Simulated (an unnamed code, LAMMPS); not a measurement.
# Liquid Mg at 900 K (70 atoms): cost and accuracy of settings, part 2 of 2

Aim: see how far forces, energy and pressure of liquid Mg at 900 K (70 atoms) move when the settings change, and what each change costs. A setting counts as converged where the r.m.s. difference of forces stays under 1 % of the r.m.s. force.

unnamed code; Kohn-Sham DFT, PBE, PAW (set soft_2), plane waves.

The cell: 70 Mg. The network of bonds at the start is that of the classical potential that made the cell.

So far. Step 4 (Cutoff 250 eV): Forces differ from the reference by 3.8 meV/Å r.m.s., 0.84 % of their size, within a tolerance of 1 %; the energy by +203 meV/atom. The setting is coarser than the default on purpose.

### Step 5. Dispersion D3(BJ)

Semilocal functionals miss long-range dispersion, so a term for it is added. Such a term doesn't depend on the density, so the levels stay.

This step: Kohn-Sham DFT, PBE+D3(BJ), PAW (set soft_2), plane waves (unnamed code).

File input.yaml:

```yaml
crystal:
  lattice:
    - [12.07325, 0.0, 0.0]
    - [0.0, 12.07325, 0.0]
    - [0.0, 0.0, 12.07325]
  atoms:
    [... the 70 atom lines of step 3 ...]
kpoints:
  mp_grid: { grid: [2, 2, 2] }
hamiltonian:
  xc: pbe
  dispersion: d3bj
scf:
  occupations: { method: methfessel_paxton, width: 0.15 }
output:
  forces: true
  stress: true
  populations: intrinsic
  dos:
    method: { smearing: { sigma: 0.15 } }
    de: 0.1
    projected: { site_lists: { Mg: [Mg] } }
  eigenvalues: true
```

Started as:

```sh
$ dft run input.yaml --threads 8 --pin off --max-ram 15872MiB --backend cpu --events-out ev --progress --plain --runs-dir out
```

Numbers of over 12 decimals in the logs are rounded to 6 here.

The log of the run:

```text
[...]
Crystal: 70 atoms, lattice volume = 1759.838 Å³
Basis set: ecut = 420 eV, 34457 PW (Γ), exchange–correlation on 162×162×162 points (8 copies of the dense FFT grid, shifted against one another)
Bands: 420, of which v1, the nominal top of the filled ones, is band 350 counted from 1 (349 counted from 0)
Symmetry: 1 space group operations
[...]
k-points: 8
[...]
SCF iter   1: F=—  HF=-134668.199181 eV  |F-HF|=—  |Δ(HF+E_count)|=         —  Δρ=1.30e-3  dr2=3.59e-1  ethr=1.77e-3  ⟨swp⟩=10.0  Hψ=14101  notcnv=0
[...]
SCF iter   7: F=—  HF=-134668.179636 eV  |F-HF|=—  |Δ(HF+E_count)|=   5.92e-7  S|Δr|=    0.00e0  Δρ=3.44e-6  dr2=8.88e-7  ethr=8.13e-10  ⟨swp⟩=2.0  Hψ=5373  notcnv=0
SCF iter   8: F=-134668.179636 eV  HF=-134668.179636 eV  |F-HF|=2.26e-8  |Δ(HF+E_count)|=   8.96e-8  S|Δr|=    0.00e0  Δρ=9.01e-7  dr2=4.62e-8  ethr=1.43e-11  ⟨swp⟩=9.1  Hψ=14908  notcnv=0
SCF 1 converged in 8 iterations: F = -134668.179636 eV  dr2 = 4.62e-8
[...]
SCF converged after 8 iterations
[...]
Free energy (F): -134668.179636 eV
[...]
Internal energy: -134668.174875 eV  (E = F + TS)
E sigma→0 (E₀):  -134668.178446 eV
Entropy (-TS):   -0.004761 eV (-0.068 meV/atom)
Fermi energy:    4.877615 eV
[...]
Σ components = -134668.179636   (vs F -134668.179636, Δ=0.00e0)
--- Forces (eV/Å), atoms counted from 1 ---
  atom   1  Mg    -0.14523667     0.10039844     0.04206040
  atom   2  Mg     0.47057595     0.07708069    -0.46196264
  atom   3  Mg     0.58538583    -0.28840777     0.43724172
  atom   4  Mg    -0.32767767     0.34783315    -0.16046328
[...]
atom  70  Mg    -0.13439322    -0.87666679    -0.33058471
  max |Σ_I F_I| component: 1.39e-5 eV/Å
--- Stress (GPa, compression-positive) ---
       -1.278017      -0.395295      -0.598295
       -0.395295      -1.284762       0.264933
       -0.598295       0.264933      -0.698450
  P = ⅓ Tr σ = -1.0871 GPa (-10.871 kbar)
--- Band table (eV; the first three rows and the last of 8) ---
[...]
--- intrinsic populations: 70 sites ---
  site symbol       q [e]
     0     Mg      9.9494
     1     Mg      9.9456
     2     Mg      9.9359
[...]
69     Mg      9.9464
  spilling = 0.004216 (of n_electrons = 700.000000)
```

Wall time 84 s (8 threads of AMD EPYC 7R13 (Zen 3), shared host); peak memory 12 GiB; 11 min of CPU time.

Forces differ from the reference by 4.5 meV/Å r.m.s., 0.99 % of their size; the pressure by -1.7 GPa.

### Step 6. Own harder PAW set (620 eV)

The potentials are swapped, which tests an error that a higher cutoff doesn't remove. Both sets freeze the same number of core electrons. Besides, the cutoff goes from 420 to 620 eV.

This step: Kohn-Sham DFT, PBE, PAW (dft set), plane waves (unnamed code).

input.yaml, the sections that differ from step 5:

```yaml
hamiltonian:
  xc: pbe
  pseudopotentials: { kind: paw, source: dft }
output:
  forces: true
  stress: true
  populations: true
  dos:
    method: { smearing: { sigma: 0.08 } }
    de: 0.1
    projected: { site_lists: { Mg: [Mg] } }
  eigenvalues: true
# crystal, kpoints, scf: as in step 5
```

The log of the run:

```text
[...]
Crystal: 70 atoms, lattice volume = 1759.838 Å³
Basis set: ecut = 620 eV, 61565 PW (Γ), exchange–correlation on 200×200×200 points (8 copies of the dense FFT grid, shifted against one another)
Bands: 420, of which v1, the nominal top of the filled ones, is band 350 counted from 1 (349 counted from 0)
Symmetry: 1 space group operations
[...]
k-points: 8
[...]
SCF iter   1: F=—  HF=-134653.597820 eV  |F-HF|=—  |Δ(HF+E_count)|=         —  Δρ=1.38e-2  dr2=8.44e0  ethr=3.10e-3  ⟨swp⟩=8.0  Hψ=14085  notcnv=0
[...]
SCF iter   9: F=—  HF=-134652.266658 eV  |F-HF|=—  |Δ(HF+E_count)|=   9.75e-8  S|Δr|=    0.00e0  Δρ=1.72e-6  dr2=1.01e-7  ethr=1.43e-11  ⟨swp⟩=11.9  Hψ=17172  notcnv=0
SCF iter  10: F=-134652.266658 eV  HF=-134652.266658 eV  |F-HF|=3.23e-9  |Δ(HF+E_count)|=   1.68e-8  S|Δr|=    0.00e0  Δρ=3.97e-7  dr2=7.44e-9  ethr=1.43e-11  ⟨swp⟩=4.0  Hψ=8851  notcnv=0
SCF 1 converged in 10 iterations: F = -134652.266658 eV  dr2 = 7.44e-9
[...]
SCF converged after 10 iterations
[...]
Free energy (F): -134652.266658 eV
[...]
Internal energy: -134652.261846 eV  (E = F + TS)
E sigma→0 (E₀):  -134652.265455 eV
Entropy (-TS):   -0.004811 eV (-0.069 meV/atom)
Fermi energy:    4.844203 eV
[...]
Σ components = -134652.266658   (vs F -134652.266658, Δ=0.00e0)
--- Forces (eV/Å), atoms counted from 1 ---
  atom   1  Mg    -0.15156043     0.09677787     0.04356706
  atom   2  Mg     0.47508360     0.08306417    -0.45884787
  atom   3  Mg     0.58080337    -0.29537102     0.43163615
  atom   4  Mg    -0.32062000     0.34667699    -0.15995452
[...]
atom  70  Mg    -0.13714104    -0.87402987    -0.33109417
  max |Σ_I F_I| component: 3.34e-6 eV/Å
--- Stress (GPa, compression-positive) ---
        0.366461      -0.397412      -0.600068
       -0.397412       0.357739       0.265069
       -0.600068       0.265069       0.954477
  P = ⅓ Tr σ = 0.5596 GPa (5.596 kbar)
--- Band table (eV; the first three rows and the last of 8) ---
[...]
--- Löwdin populations: 70 sites ---
  site symbol       q [e]
     0     Mg      9.4621
     1     Mg      9.4454
     2     Mg      9.4950
[...]
69     Mg      9.4818
  spilling = 0.052997 (of n_electrons = 700.000000)
```

It took 3.5 min on 8 threads; peak memory 11 GiB.

Keys that differ from the reference: hamiltonian.pseudopotentials.kind = "paw" and hamiltonian.pseudopotentials.source = "dft".

Forces differ from the reference by 0.38 meV/Å r.m.s., 0.084 % of their size.

### Step 7. Functional PBEsol

PBEsol restores the gradient expansion of exchange for slowly varying densities and usually gives shorter bonds in solids than PBE.

This step: Kohn-Sham DFT, PBEsol, PAW (set soft_2), plane waves (unnamed code).

input.yaml, the sections that differ from step 6:

```yaml
hamiltonian:
  xc: pbesol
output:
  forces: true
  stress: true
  populations: true
  dos:
    method: { smearing: { sigma: 0.1 } }
    de: 0.1
    projected: { site_lists: { Mg: [Mg] } }
  eigenvalues: true
# crystal, kpoints, scf: as in step 6
```

The log of the run:

```text
[...]
Crystal: 70 atoms, lattice volume = 1759.838 Å³
Basis set: ecut = 420 eV, 34457 PW (Γ), exchange–correlation on 162×162×162 points (8 copies of the dense FFT grid, shifted against one another)
Bands: 420, of which v1, the nominal top of the filled ones, is band 350 counted from 1 (349 counted from 0)
Symmetry: 1 space group operations
[...]
k-points: 8
[...]
SCF iter   1: F=—  HF=-133826.947842 eV  |F-HF|=—  |Δ(HF+E_count)|=         —  Δρ=2.23e-3  dr2=3.84e-1  ethr=1.77e-3  ⟨swp⟩=9.9  Hψ=14074  notcnv=0
[...]
SCF iter   7: F=—  HF=-133826.894925 eV  |F-HF|=—  |Δ(HF+E_count)|=   7.57e-7  S|Δr|=    0.00e0  Δρ=3.50e-6  dr2=7.39e-7  ethr=6.53e-10  ⟨swp⟩=2.0  Hψ=5489  notcnv=0
SCF iter   8: F=-133826.894925 eV  HF=-133826.894925 eV  |F-HF|=2.38e-8  |Δ(HF+E_count)|=   1.42e-7  S|Δr|=    0.00e0  Δρ=9.30e-7  dr2=4.45e-8  ethr=1.43e-11  ⟨swp⟩=8.5  Hψ=17019  notcnv=0
SCF 1 converged in 8 iterations: F = -133826.894925 eV  dr2 = 4.45e-8
[...]
SCF converged after 8 iterations
[...]
Free energy (F): -133826.894925 eV
[...]
Internal energy: -133826.890188 eV  (E = F + TS)
E sigma→0 (E₀):  -133826.893740 eV
Entropy (-TS):   -0.004736 eV (-0.068 meV/atom)
Fermi energy:    4.831845 eV
[...]
Σ components = -133826.894925   (vs F -133826.894925, Δ=0.00e0)
--- Forces (eV/Å), atoms counted from 1 ---
  atom   1  Mg    -0.15131804     0.09726067     0.04623801
  atom   2  Mg     0.46433463     0.08046485    -0.45388751
  atom   3  Mg     0.56657626    -0.28599426     0.42843338
  atom   4  Mg    -0.31912851     0.34931919    -0.15327557
[...]
atom  70  Mg    -0.13361118    -0.85959738    -0.32371233
  max |Σ_I F_I| component: 1.24e-5 eV/Å
--- Stress (GPa, compression-positive) ---
       -0.252592      -0.394226      -0.597128
       -0.394226      -0.253719       0.262610
       -0.597128       0.262610       0.333543
  P = ⅓ Tr σ = -0.0576 GPa (-0.576 kbar)
--- Band table (eV; the first three rows and the last of 8) ---
[...]
--- Löwdin populations: 70 sites ---
  site symbol       q [e]
     0     Mg      9.4688
     1     Mg      9.4550
     2     Mg      9.4999
[...]
69     Mg      9.4912
  spilling = 0.052160 (of n_electrons = 700.000000)
```

Wall time 83 s (8 threads); peak memory 12 GiB.

Forces differ from the reference by 8.1 meV/Å r.m.s., 1.8 % of their size; the pressure by -0.63 GPa.

### Step 8. Cost against change

Differences are against the plane-wave reference (Kohn-Sham DFT, PBE, PAW (set soft_2), plane waves), whose r.m.s. force component is 0.452 eV/Å. Energies are set beside the reference only for runs with its functional, potentials and electron count. The program adds a Pulay correction for the finite basis to its stress, so pressure follows the cutoff otherwise than in a code without one. Times are for 8 threads of AMD EPYC 7R13 (Zen 3), shared host. The reference's time includes Bader charges, ELF and grids, which some other runs skip.

```csv
run,"Δ force, r.m.s. (meV/Å)",share of r.m.s. force (%),Δ energy (meV/atom),Δ pressure (GPa),cycles,time,host memory (GiB)
reference,-,-,-,-,8,2.9 min,12
cutoff 250 eV,3.81,0.843,203,0.0067,9,39 s,9.2
dispersion D3(BJ),4.50,0.995,-,-1.66,8,84 s,12
own harder PAW set (620 eV),0.379,0.0838,-,-0.0147,10,3.5 min,11
functional PBEsol,8.09,1.79,-,-0.632,8,83 s,12
```

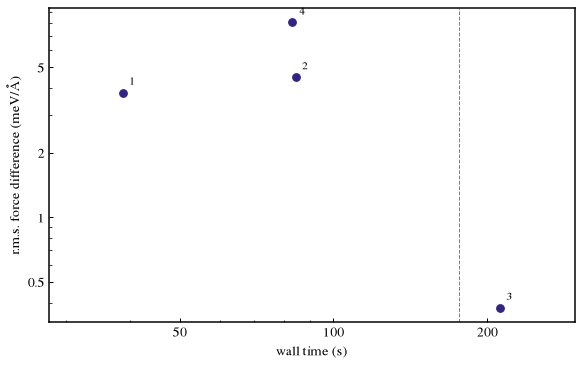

Force difference from the reference against wall time; the dashed line marks the reference's time. Points: 1 cutoff 250 eV; 2 dispersion D3(BJ); 3 own harder PAW set (620 eV); 4 functional PBEsol.

### Step 9. What the reference run shows

The comparisons rest on this run, so its electronic structure is set out here.

Length of the force by element:

```csv
element,coordination,atoms,mean length of the force (eV/Å),spread,least,most
Mg,all,70,0.695,0.361,0.120,1.88
```

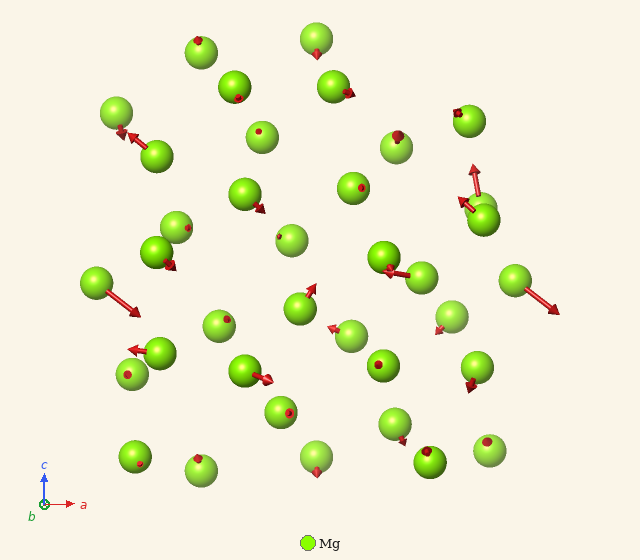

Forces as arrows; the longest in the cell is 1.88 eV/Å. Drawn is a slice 6 Å thick, seen along the normal of the ac plane.

Bader charges by element:

```csv
element,coordination,atoms,mean Bader charge (e),spread,least,most
Mg,all,70,0,0.295,-1.12,0.557
```

Density of states as counts of states in windows of 1 eV (from the Fermi level), total and the larger projections:

```csv
from (eV),to (eV),total,Mg s
-10,-7,0.0,0.0
-7,-6,4.4,4.4
-6,-5,12.8,12.7
-5,-4,16.6,16.2
-4,-3,21.6,20.1
-3,-2,23.4,19.4
-2,-1,31.2,19.8
-1,0,28.8,10.5
0,1,36.6,11.1
1,2,33.5,6.1
```

The stored curve holds about 139 of the 700 electrons; the rest, give or take the few that broadening carries across the Fermi level, lie in deeper levels below its range.

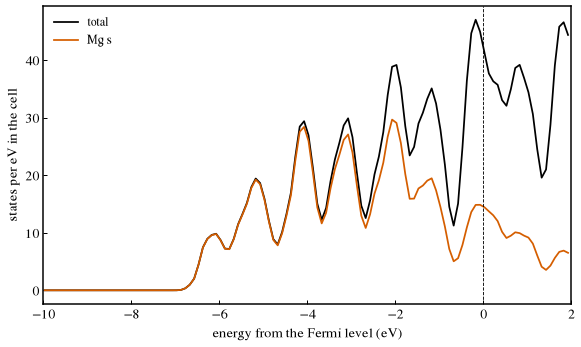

Total and projected density of states, with the broadening of the input.

The levels nearest the highest filled one (over half full), pooled over k-points and spins:

```csv
level less the highest filled one (eV),occupation
-0.0315,1.40
-0.021,1.28
-0.0118,1.18
-0.0025,1.08
-0.0024,1.08
0,1.05
0.0104,0.934
0.0115,0.922
0.0177,0.853
0.0214,0.811
0.0232,0.792
0.0263,0.758
```

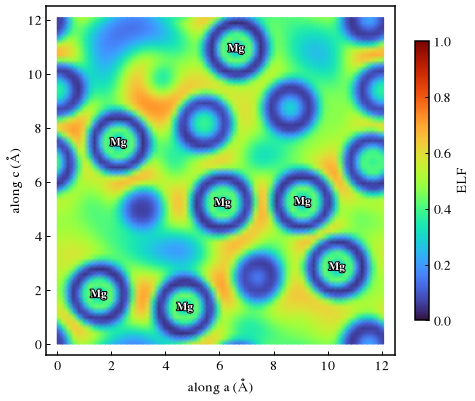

ELF in the ac plane at fractional y = 0.435, with atoms of Mg within 0.2 Å of it. It is the smooth field of the valence electrons, not physical close to the nuclei. The map starts off the cell's origin, so that atoms lie inside it.

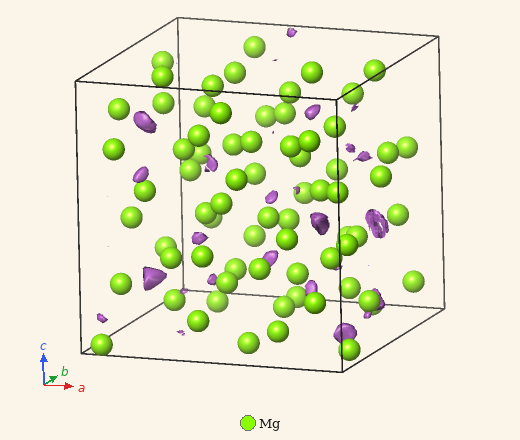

Surface of ELF = 0.72.

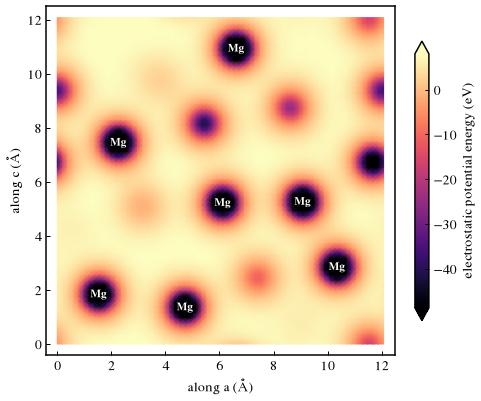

Electrostatic potential energy in the ac plane at fractional y = 0.435, with atoms of Mg within 0.2 Å of it. With pseudopotentials it is smooth inside the atoms' cores, unlike the true potential. The map starts off the cell's origin, so that atoms lie inside it.

Mean Bader charges: Mg -0.00 e.

### Step 10. Distances and neighbours

Bonds and neighbours are counted at the geometry of the runs.

Density 1.61 g/cm³, 25.14 Å³ an atom.

Pair distribution function in bins of 0.2 Å:

```csv
r (Å),total
2.50,0.09
2.70,0.73
2.90,1.74
3.10,3.10
3.30,2.11
3.50,1.41
3.70,0.90
3.90,0.71
4.10,0.78
4.30,0.49
4.50,0.48
4.70,0.66
4.90,0.83
5.10,1.09
5.30,0.88
5.50,1.22
5.70,1.25
5.90,1.23
```

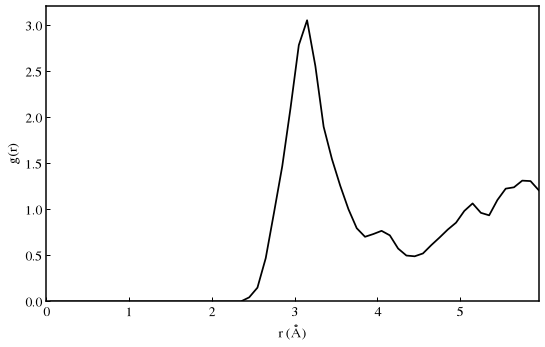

Pair distribution functions, lightly smoothed.

Bonds by pair of elements; cutoffs follow the first minimum of g(r), held within bounds set by covalent radii, and pairs that aren't listed don't count as bonded:

```csv
pair A-B,cutoff (Å),bonds,mean length (Å),spread (Å),shortest (Å),B about A,A about B
Mg-Mg,3.88,374,3.26,0.293,2.51,10.7,10.7
```

The cutoff for Mg-Mg falls short of the minimum of g(r), so counts run low and odd coordinations can be artefacts.

How many atoms have how many bonded neighbours:

```csv
element,mean,7,9,10,11,12,13,14
Mg,10.7,2,11,13,27,14,2,1
```

The first maximum of g(r) stands at about 3.1 Å.

A closer look about Mg12, which bears the longest force: 13 atoms, nearest first, numbered in the order of the input, with positions taken from that point.

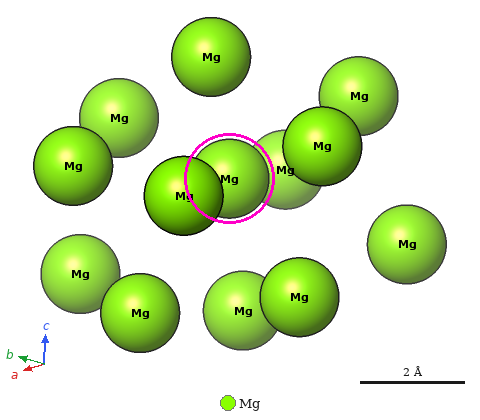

The atoms of the table, within 3.9 Å (arrows a, b, c point along x, y, z); some may hide others; the central atom is ringed.

```csv
atom,x,y,z,distance (Å),bonds,Fx,Fy,Fz (eV/Å)
Mg12,0.00,0.00,0.00,0.00,11,1.39,-0.70,-1.06
Mg36,-0.90,1.27,1.97,2.51,12,-0.21,0.51,1.32
Mg68,-2.71,-0.17,0.11,2.72,10,-1.19,-0.40,0.24
Mg39,-1.16,-0.97,-2.42,2.85,12,-0.19,0.27,-0.64
Mg64,2.37,0.97,1.51,2.97,11,0.23,0.18,-0.03
Mg58,1.70,-1.76,-1.89,3.09,9,-0.81,0.06,0.11
Mg62,-1.66,2.30,-1.24,3.10,11,-0.34,-0.09,-0.35
Mg27,-1.06,-2.19,1.95,3.12,11,-0.67,0.37,0.60
Mg35,1.56,-2.48,1.09,3.12,11,0.50,0.32,-0.48
Mg32,1.11,1.14,-2.74,3.17,11,-0.08,0.35,-0.04
Mg54,0.88,3.10,-0.27,3.24,10,0.70,-0.02,-0.67
Mg41,-0.99,-3.60,-0.71,3.80,12,0.12,0.45,0.24
Mg14,3.59,0.78,-1.34,3.91,10,0.18,0.26,0.12
```

The column of bonds counts only the pairs Mg-Mg within 3.88 Å; other neighbours, such as metal atoms beside each other in a compound, aren't counted, and periodic images can show an atom twice.

### Step 11. What came out

| Property | Result |
| --- | --- |
| free energy per atom | -1923.5717 eV/atom |
| pressure | 0.5742 GPa |
| r.m.s. force component | 0.4523 eV/Å |
| wall time of the 5 DFT runs | 9.9 min |

In words: No finished run tests a higher cutoff or a denser k-mesh on its own, so convergence there is open, and in a cell without a clear gap sampling can be the largest error. Of the numerical variants, cutoff 250 eV (0.84 %) stays within 1 % of the reference. Among the changes of functional, dispersion, potentials or spin set against this reference, functional PBEsol moves the forces most, by 8.1 meV/Å r.m.s. (1.8 %).

39 levels are partly filled, by over 2 % (on the run's k-points), as in a metal.

Caveats: The force components of 0.45 eV/Å r.m.s. hold both thermal displacement and the mismatch between the potential that made the cell and DFT. The pressure of a single frame lacks the kinetic term.

[Logs are printed without paths, hosts, clocks, repeated set-up lines and the standing remarks that a program may print on its own settings, such as how far it seeks lower states.]

[Hosts, paths, dates, database ids (printed as entryN), source tags and the programs' standing remarks are cut or masked in the printed files.]
